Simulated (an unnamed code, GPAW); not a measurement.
# Screening of a field by O/Pb(111), part 2 of 3

Wanted: the out-of-plane polarisability of O/Pb(111).

GPAW 26.7.0 and the unnamed code; unnamed-code plane waves; slab in vacuum with a dipole correction, relaxation (the session's first sound run).

So far: The starting structure; Relaxing the atoms.

### 2. Relaxing the atoms (continued)

The electrostatic potential energy of an electron (with the applied field's), less the Fermi level, planar mean oscillates, so the rows of the table below give means over windows of 2.5 Å about each position, cut where the curve ends. Its maxima inside the range that stand out by 2 % of the span (Å: eV): 8.4: 1.22, 11.3: 1.49, 14.2: 1.40. Its minima: 7.0: -11.7, 9.9: -11.8, 12.8: -11.8, 15.8: -11.8.

Table of electrostatic potential energy of an electron (with the applied field's), less the Fermi level, planar mean by z; means over each step:

```csv
z (Å),"electrostatic potential energy of an electron (with the applied field's), less the Fermi level, planar mean (eV)"
0.0,3.81
2.5,3.78
5.0,2.43
7.5,-5.94
10.0,-6.34
12.5,-6.23
15.0,-5.24
17.5,0.957
20.0,4.08
22.5,4.07
```

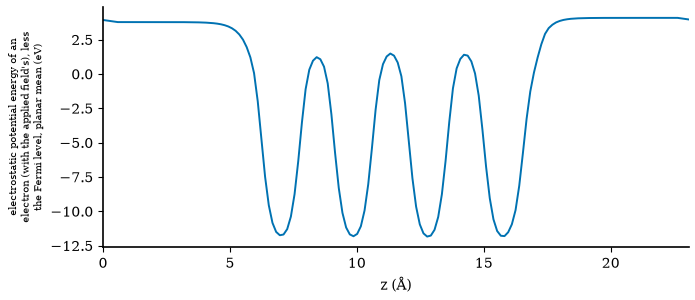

Electrostatic potential energy of an electron (with the applied field's), less the Fermi level, planar mean against z.

The valence density, planar mean oscillates, so the rows of the table below give means over windows of 2.9 Å about each position, cut where the curve ends. Its maxima inside the range that stand out by 2 % of the span (Å: e/Å³): 7.0: 1.08, 9.9: 1.08, 12.8: 1.08, 15.8: 1.07. Its minima: 8.4: 0.107, 11.3: 0.0944, 14.2: 0.0974.

Table of valence density, planar mean by z; means over each step:

```csv
z (Å),"valence density, planar mean (e/Å³)"
1.45,1.2e-5
4.35,0.0122
7.25,0.453
10.15,0.454
13.05,0.454
15.95,0.489
18.85,0.00688
21.75,2.9e-6
```

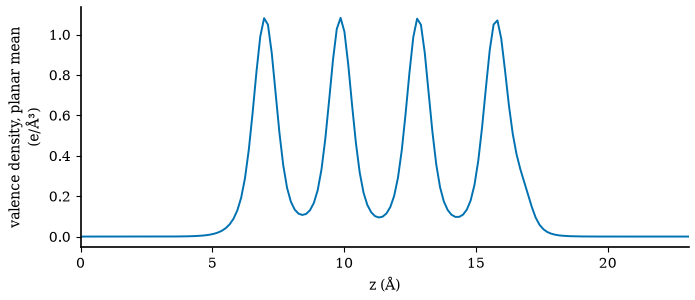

Valence density, planar mean against z.

The relaxation lowered the energy of the cell by 0.395 eV.

### 3. Plane waves, PBE

The work function is the vacuum plateau of the electrostatic potential less the Fermi level; a dipole layer lets the two faces have plateaus of their own.

This step: GPAW, PAW setups; slab in vacuum (GPAW 26.7.0).

run.py

```python
import json
import numpy as np
from ase import Atoms
from gpaw import GPAW, PW

slab = Atoms(
    ['Pb', 'Pb', 'Pb', 'Pb', 'Pb', 'Pb', 'Pb', 'Pb', 'Pb', 'Pb', 'Pb', 'Pb', 'Pb', 'Pb', 'Pb', 'Pb', 'O'],
    positions=[
        [0.00000, -0.00000, 7.00000],
        [1.75009, 1.01041, 9.85788],
        [3.50018, 2.02083, 12.80017],
        [0.00000, -0.00000, 15.63403],
        [1.75009, 3.03124, 7.00000],
        [3.50018, 4.04166, 9.85788],
        [5.23216, 5.06253, 12.80786],
        [1.71600, 3.05093, 15.80014],
        [3.50018, -0.00000, 7.00000],
        [5.25027, 1.01041, 9.85788],
        [7.00036, 1.99992, 12.80786],
        [3.50018, -0.03936, 15.80014],
        [5.25027, 3.03124, 7.00000],
        [7.00036, 4.04166, 9.85788],
        [8.76856, 5.06253, 12.80786],
        [5.28436, 3.05093, 15.80014],
        [3.50018, 2.02083, 16.73773]],
    cell=[[7.00036, -0.0, 0.0], [3.50018, 6.06249, 0.0], [0.0, 0.0, 23.21447]],
    pbc=[True, True, False])

slab.calc = GPAW(mode=PW(500), xc='PBE', kpts={'size': (5, 5, 1), 'gamma': True},
                 occupations={'name': 'fermi-dirac', 'width': 0.1}, nbands='200%',
                 convergence={'density': 1e-05}, maxiter=200,
                 poissonsolver={'dipolelayer': 'xy'},
                 symmetry={'tolerance': 1e-3}, txt='slab.txt')
result = {}
energy = slab.get_potential_energy()
fermi = slab.calc.get_fermi_level()
v = slab.calc.get_electrostatic_potential().mean((0, 1)) - fermi
n = slab.calc.get_pseudo_density().mean((0, 1))
L = slab.cell[2, 2]
z = np.arange(len(v)) * L / len(v)
low, high = slab.positions[:, 2].min(), slab.positions[:, 2].max()
below, above = np.interp([low - 4.8, high + 4.8], z, v)
slopes = [np.interp(x, z, np.gradient(v, z)) for x in (low - 4.8, high + 4.8)]
eps = np.array([[slab.calc.get_eigenvalues(k, s) for k in range(len(slab.calc.get_ibz_k_points()))]
                for s in range(slab.calc.get_number_of_spins())]) - fermi
top, bottom = eps[eps < 0].max(), eps[eps > 0].min()
dipole = slab.get_dipole_moment()[2]
print(f'energy {energy:.4f} eV, Fermi level {fermi:.4f} eV, dipole {dipole:.5f} e A')
print(f'potential 4.8 A off the faces, from the Fermi level: lower {below:.4f} eV, upper {above:.4f} eV')
print(f'slope of the potential there: lower {slopes[0]:.5f}, upper {slopes[1]:.5f} eV/A')
print(f'nearest levels on the mesh: {top:.4f} and {bottom:.4f} eV')
print('magnetic moment', round(slab.get_magnetic_moment(), 3))
result.update(energy=energy, fermi=fermi, dipole=dipole, below=below, above=above, slopes=slopes, edges=[top, bottom],
              z=z.tolist(), v=v.tolist(), n=n.tolist(), positions=slab.positions.tolist(),
              forces=slab.get_forces(apply_constraint=False).tolist(), moments=slab.get_magnetic_moments().tolist())
json.dump(result, open('result.json', 'w'))
```

Started as:

```bash
$ OMP_NUM_THREADS=1 OPENBLAS_NUM_THREADS=1 python run.py
```

Numbers of over 12 decimals in the logs are rounded to 6 here.

The program printed:

```text
energy -65.6862 eV, Fermi level 1.8216 eV, dipole -0.07207 e A
potential 4.8 A off the faces, from the Fermi level: lower 3.7987 eV, upper 4.1056 eV
slope of the potential there: lower -0.00119, upper 0.00004 eV/A
nearest levels on the mesh: -0.0256 and 0.0298 eV
magnetic moment 0.0
```

Numbers from this step:

```yaml
dipole_along_the_normal: -0.07207 e·Å
levels_nearest_the_fermi_level_on_the_mesh: -0.02561, 0.02977 eV from the Fermi level
upper_work_function: 4.106 eV
lower_work_function: 3.799 eV
```

The electrostatic potential energy of an electron (without an applied field's), less the Fermi level, planar mean oscillates, so the rows of the table below give means over windows of 1 Å about each position, cut where the curve ends. Its maxima inside the range that stand out by 2 % of the span (Å: eV): 8.4: 1.24, 11.3: 1.51, 14.2: 1.42. Its minima: 7.0: -21.7, 9.9: -21.9, 12.8: -21.8, 15.8: -21.6.

Electrostatic potential energy of an electron (without an applied field's), less the Fermi level, planar mean against z; means over each step:

```csv
z (Å),"electrostatic potential energy of an electron (without an applied field's), less the Fermi level, planar mean (eV)"
0,3.86
1,3.80
2,3.80
3,3.80
4,3.76
5,3.33
6,-1.62
7,-17.3
8,-2.08
9,-4.00
10,-16.7
11,-0.535
12,-4.86
13,-16.3
14,-0.213
15,-5.91
16,-15.9
17,-0.412
18,3.81
19,4.09
20,4.10
21,4.11
22,4.11
23,4.08
```

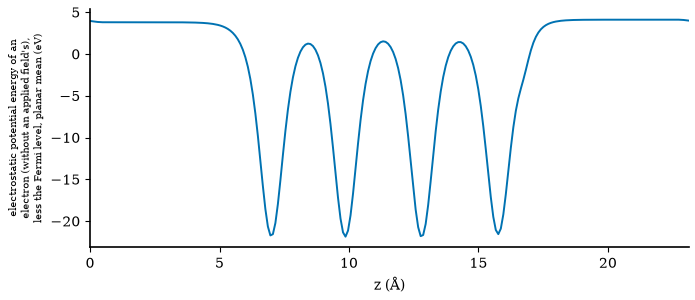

Electrostatic potential energy of an electron (without an applied field's), less the Fermi level, planar mean, plotted against z.

The pseudo valence density, planar mean oscillates, so the rows of the table below give means over windows of 2.9 Å about each position, cut where the curve ends. Its maxima inside the range that stand out by 2 % of the span (Å: e/Å³): 7.0: 1.20, 9.9: 1.20, 12.8: 1.19, 15.7: 1.14. Its minima: 8.5: 0.109, 11.4: 0.0961, 14.3: 0.0965.

Pseudo valence density, planar mean against z; means over each step:

```csv
z (Å),"pseudo valence density, planar mean (e/Å³)"
1.45,1.2e-5
4.35,0.0123
7.25,0.453
10.15,0.454
13.05,0.454
15.95,0.489
18.85,0.00699
21.75,3.0e-6
```

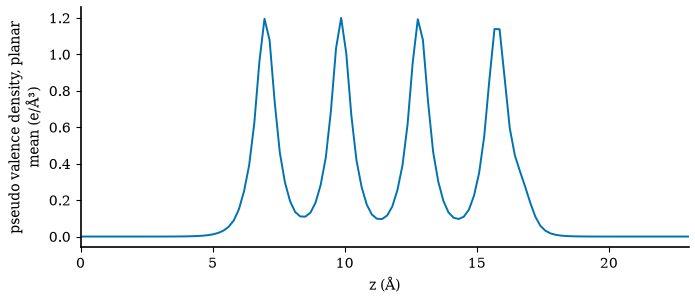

Pseudo valence density, planar mean against z.

Force by atom:

```csv
atom,x (eV/Å),y (eV/Å),z (eV/Å),size
Pb1,0.0000,0.0000,0.0328,0.0328
Pb2,-0.0112,-0.0065,-0.0216,0.0252
Pb3,0.0000,0.0000,0.0014,0.0014
Pb4,0.0000,0.0000,-0.0180,0.0180
Pb5,-0.0362,0.0209,0.0575,0.0710
Pb6,0.0000,0.0129,-0.0216,0.0252
Pb7,-0.0049,0.0028,0.0014,0.0058
Pb8,0.0380,-0.0220,0.0078,0.0446
Pb9,0.0000,-0.0418,0.0575,0.0710
Pb10,0.0112,-0.0065,-0.0216,0.0252
Pb11,0.0000,-0.0057,0.0014,0.0058
Pb12,0.0000,0.0439,0.0078,0.0446
Pb13,0.0362,0.0209,0.0575,0.0710
Pb14,0.0000,0.0000,-0.0875,0.0875
Pb15,0.0049,0.0028,0.0014,0.0058
Pb16,-0.0380,-0.0220,0.0078,0.0446
O17,0.0000,0.0000,-0.0274,0.0274
```

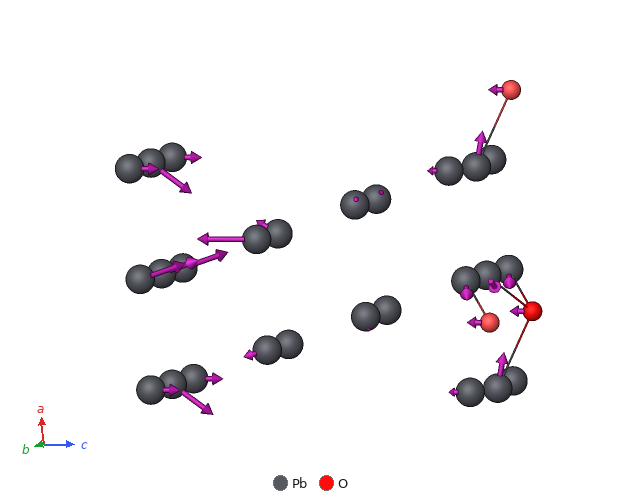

Force as arrows, the longest 0.0875 eV/Å. Some periodic images of atoms are drawn too.

The potential is flat to 0.001 eV/Å where it is read, so the vacuum is wide enough. The geometry is the other program's minimum; here the largest force on a free atom is 0.045 eV/Å.

### 4. In a field

A uniform field along the normal polarises the slab; the atoms stay fixed, so this is the electronic response alone.

run.py, as its differences from that of step 3:

```diff
@@ -4,2 +4,3 @@
 from gpaw import GPAW, PW
+from gpaw.external import ConstantElectricField
 
@@ -32,2 +33,3 @@
                  poissonsolver={'dipolelayer': 'xy'},
+                 external=ConstantElectricField(-0.2, [0, 0, 1]),
                  symmetry={'tolerance': 1e-3}, txt='slab.txt')
```

The program printed:

```text
energy -65.7573 eV, Fermi level 1.8442 eV, dipole -0.64401 e A
potential 4.8 A off the faces, from the Fermi level: lower 2.5309 eV, upper 5.2772 eV
slope of the potential there: lower -0.00081, upper 0.00009 eV/A
nearest levels on the mesh: -0.0240 and 0.0241 eV
magnetic moment 0.0
```

This step gave:

| Item | Value |
| --- | --- |
| dipole along the normal | -0.6440 e·Å |
| levels nearest the Fermi level on the mesh | -0.02404, 0.02414 eV from the Fermi level |
| potential below the slab, the applied field's own ramp left out | 2.531 eV from the Fermi level |
| potential above the slab, the applied field's own ramp left out | 5.277 eV from the Fermi level |

The electrostatic potential energy of an electron (without an applied field's), less the Fermi level, planar mean oscillates, so the rows of the table below give means over windows of 3 Å about each position, cut where the curve ends. Its maxima inside the range that stand out by 2 % of the span (Å: eV): 8.4: 0.604, 11.3: 1.46, 14.3: 1.97, 22.2: 5.28. Its minima: 7.0: -22.6, 9.9: -22.2, 12.8: -21.6, 15.8: -20.7.

Electrostatic potential energy of an electron (without an applied field's), less the Fermi level, planar mean against z; means over each step:

```csv
z (Å),"electrostatic potential energy of an electron (without an applied field's), less the Fermi level, planar mean (eV)"
1.50,2.62
4.50,1.99
7.50,-8.06
10.50,-7.37
13.50,-6.85
16.50,-5.65
19.50,5.25
22.50,5.21
```

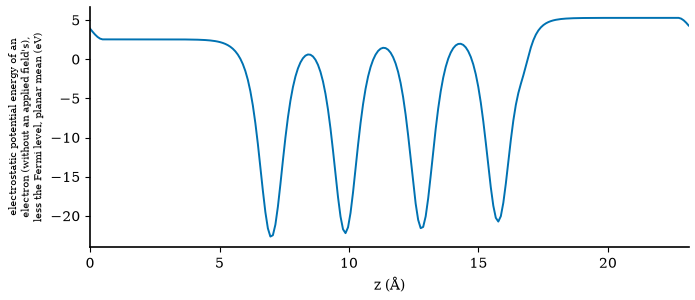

Electrostatic potential energy of an electron (without an applied field's), less the Fermi level, planar mean against z.

Force by atom:

```csv
atom,x (eV/Å),y (eV/Å),z (eV/Å),size
Pb1,0.0000,0.0000,0.0293,0.0293
Pb2,-0.0115,-0.0066,-0.0198,0.0238
Pb3,0.0000,0.0000,0.0034,0.0034
Pb4,0.0000,0.0000,-0.0194,0.0194
Pb5,-0.0362,0.0209,0.0535,0.0679
Pb6,0.0000,0.0132,-0.0198,0.0238
Pb7,-0.0030,0.0017,0.0034,0.0048
Pb8,0.0216,-0.0124,-0.0139,0.0285
Pb9,0.0000,-0.0418,0.0535,0.0679
Pb10,0.0115,-0.0066,-0.0198,0.0238
Pb11,0.0000,-0.0034,0.0034,0.0048
Pb12,0.0001,0.0249,-0.0139,0.0285
Pb13,0.0362,0.0209,0.0535,0.0679
Pb14,0.0000,0.0000,-0.0842,0.0842
Pb15,0.0030,0.0017,0.0034,0.0048
Pb16,-0.0215,-0.0124,-0.0140,0.0285
O17,-0.0003,-0.0001,0.0336,0.0336
```

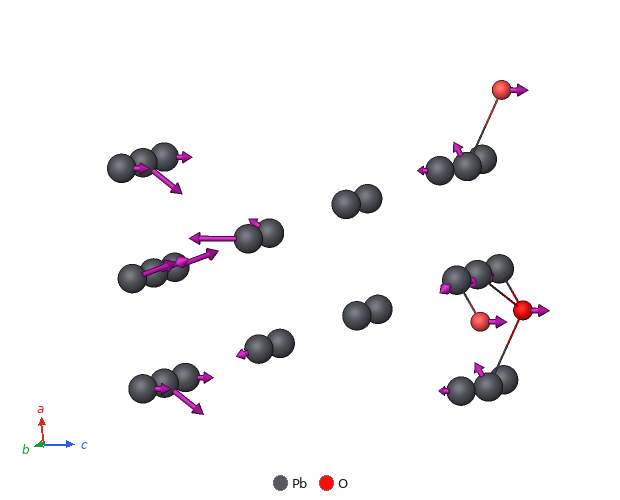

Force as arrows, the longest 0.0842 eV/Å. Some periodic images of atoms are drawn too.

The dipole is now -0.644 e Å, against -0.072 in the run without a field.

### 5. Field on

run.py, as its differences from that of step 4:

```diff
@@ -33,3 +33,3 @@
                  poissonsolver={'dipolelayer': 'xy'},
-                 external=ConstantElectricField(-0.2, [0, 0, 1]),
+                 external=ConstantElectricField(-0.1, [0, 0, 1]),
                  symmetry={'tolerance': 1e-3}, txt='slab.txt')
```

The program printed:

```text
energy -65.7075 eV, Fermi level 1.8336 eV, dipole -0.35790 e A
potential 4.8 A off the faces, from the Fermi level: lower 3.1633 eV, upper 4.6898 eV
slope of the potential there: lower -0.00098, upper 0.00006 eV/A
nearest levels on the mesh: -0.0248 and 0.0269 eV
magnetic moment 0.0
```

Numbers from this step:

```yaml
dipole_along_the_normal: -0.3579 e·Å
levels_nearest_the_fermi_level_on_the_mesh: -0.02481, 0.02691 eV from the Fermi level
potential_below_the_slab_the_applied_field_s_own_ramp_left_out: 3.163 eV from the Fermi level
potential_above_the_slab_the_applied_field_s_own_ramp_left_out: 4.690 eV from the Fermi level
```

The electrostatic potential energy of an electron (without an applied field's), less the Fermi level, planar mean oscillates, so the rows of the table below give means over windows of 2.5 Å about each position, cut where the curve ends. Its maxima inside the range that stand out by 2 % of the span (Å: eV): 8.4: 0.924, 11.3: 1.49, 14.3: 1.70, 22.5: 4.69. Its minima: 7.0: -22.2, 9.9: -22.0, 12.8: -21.7, 15.8: -21.1.

The electrostatic potential energy of an electron (without an applied field's), less the Fermi level, planar mean by z; means over each step:

```csv
z (Å),"electrostatic potential energy of an electron (without an applied field's), less the Fermi level, planar mean (eV)"
0.0,3.28
2.5,3.16
5.0,1.91
7.5,-8.79
10.0,-8.89
12.5,-8.54
15.0,-7.31
17.5,1.48
20.0,4.68
22.5,4.65
```

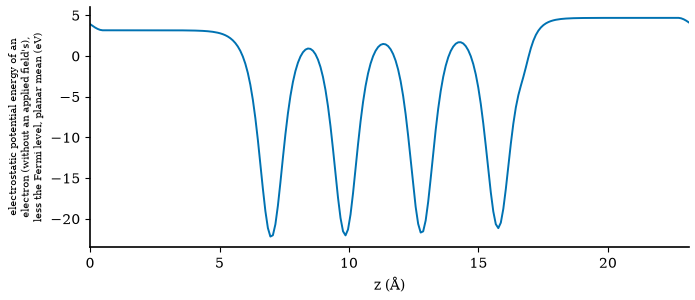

Electrostatic potential energy of an electron (without an applied field's), less the Fermi level, planar mean, plotted against z.

Force by atom:

```csv
atom,x (eV/Å),y (eV/Å),z (eV/Å),size
Pb1,0.0000,0.0000,0.0319,0.0319
Pb2,-0.0112,-0.0065,-0.0210,0.0247
Pb3,0.0000,0.0000,0.0020,0.0020
Pb4,0.0000,0.0000,-0.0190,0.0190
Pb5,-0.0361,0.0209,0.0563,0.0701
Pb6,0.0000,0.0130,-0.0210,0.0247
Pb7,-0.0039,0.0022,0.0018,0.0048
Pb8,0.0298,-0.0171,-0.0038,0.0346
Pb9,0.0000,-0.0417,0.0563,0.0701
Pb10,0.0112,-0.0065,-0.0210,0.0247
Pb11,0.0000,-0.0045,0.0018,0.0048
Pb12,0.0001,0.0344,-0.0038,0.0346
Pb13,0.0361,0.0209,0.0563,0.0701
Pb14,0.0000,0.0000,-0.0860,0.0860
Pb15,0.0039,0.0022,0.0018,0.0048
Pb16,-0.0298,-0.0172,-0.0038,0.0346
O17,-0.0003,-0.0001,0.0036,0.0037
```

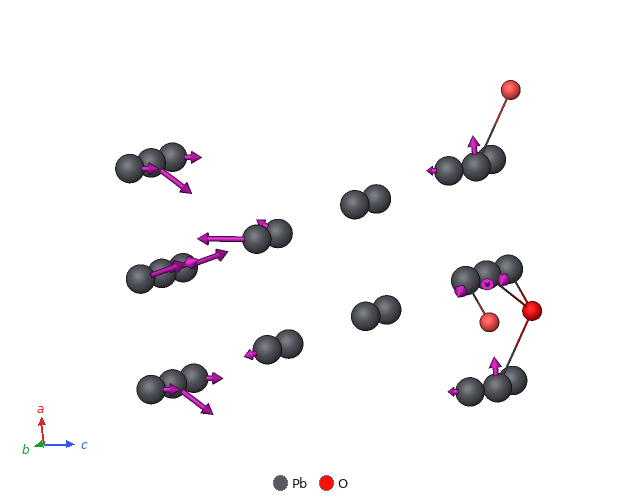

Force as arrows, the longest 0.0860 eV/Å. Some periodic images of atoms are drawn too.

The dipole is now -0.358 e Å, against -0.072 in the run without a field.

### 6. In a field

run.py, as its differences from that of step 5:

```diff
@@ -33,3 +33,3 @@
                  poissonsolver={'dipolelayer': 'xy'},
-                 external=ConstantElectricField(-0.1, [0, 0, 1]),
+                 external=ConstantElectricField(-0.05, [0, 0, 1]),
                  symmetry={'tolerance': 1e-3}, txt='slab.txt')
```

The program printed:

```text
energy -65.6933 eV, Fermi level 1.8277 eV, dipole -0.21492 e A
potential 4.8 A off the faces, from the Fermi level: lower 3.4806 eV, upper 4.3975 eV
slope of the potential there: lower -0.00108, upper 0.00005 eV/A
nearest levels on the mesh: -0.0252 and 0.0284 eV
magnetic moment 0.0
```

### 7. In a field

run.py, as its differences from that of step 6:

```diff
@@ -33,3 +33,3 @@
                  poissonsolver={'dipolelayer': 'xy'},
-                 external=ConstantElectricField(-0.05, [0, 0, 1]),
+                 external=ConstantElectricField(0.05, [0, 0, 1]),
                  symmetry={'tolerance': 1e-3}, txt='slab.txt')
```

The program printed:

```text
energy -65.6864 eV, Fermi level 1.8152 eV, dipole 0.07132 e A
potential 4.8 A off the faces, from the Fermi level: lower 4.1176 eV, upper 3.8142 eV
slope of the potential there: lower -0.00132, upper 0.00004 eV/A
nearest levels on the mesh: -0.0260 and 0.0311 eV
magnetic moment 0.0
```

The electrostatic potential energy of an electron (without an applied field's), less the Fermi level, planar mean oscillates, so the rows of the table below give means over windows of 1 Å about each position, cut where the curve ends. Its maxima inside the range that stand out by 2 % of the span (Å: eV): 8.4: 1.40, 11.3: 1.53, 14.2: 1.29. Its minima: 7.0: -21.5, 9.9: -21.8, 12.8: -21.9, 15.8: -21.8.

Table of electrostatic potential energy of an electron (without an applied field's), less the Fermi level, planar mean by z; means over each step:

```csv
z (Å),"electrostatic potential energy of an electron (without an applied field's), less the Fermi level, planar mean (eV)"
0,4.06
1,4.12
2,4.12
3,4.11
4,4.07
5,3.64
6,-1.34
7,-17.1
8,-1.90
9,-3.87
10,-16.7
11,-0.505
12,-4.88
13,-16.3
14,-0.333
15,-6.08
16,-16.1
17,-0.676
18,3.52
19,3.79
20,3.81
21,3.81
22,3.81
23,3.84
```

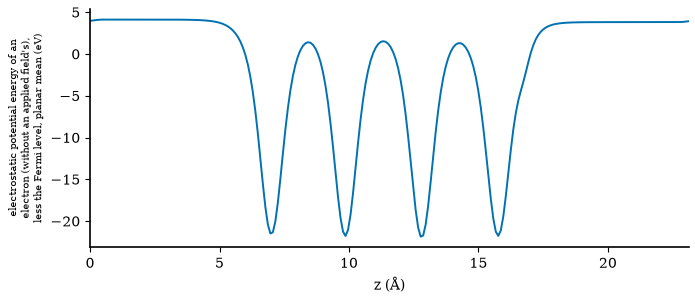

Electrostatic potential energy of an electron (without an applied field's), less the Fermi level, planar mean, plotted against z.

### 8. Field on

run.py, as its differences from that of step 7:

```diff
@@ -33,3 +33,3 @@
                  poissonsolver={'dipolelayer': 'xy'},
-                 external=ConstantElectricField(0.05, [0, 0, 1]),
+                 external=ConstantElectricField(0.1, [0, 0, 1]),
                  symmetry={'tolerance': 1e-3}, txt='slab.txt')
```

The program printed:

```text
energy -65.6937 eV, Fermi level 1.8083 eV, dipole 0.21438 e A
potential 4.8 A off the faces, from the Fermi level: lower 4.4374 eV, upper 3.5241 eV
slope of the potential there: lower -0.00147, upper 0.00003 eV/A
nearest levels on the mesh: -0.0264 and 0.0326 eV
magnetic moment 0.0
```

The dipole is now 0.214 e Å, against -0.072 in the run without a field.

(Continued in part 3 of 3.)

[Logs are printed without paths, hosts, clocks, repeated set-up lines and the standing remarks that a program may print on its own settings, such as how far it seeks lower states.]

[Hosts, paths, dates, database ids (printed as entryN), source tags and the programs' standing remarks are cut or masked in the printed files.]
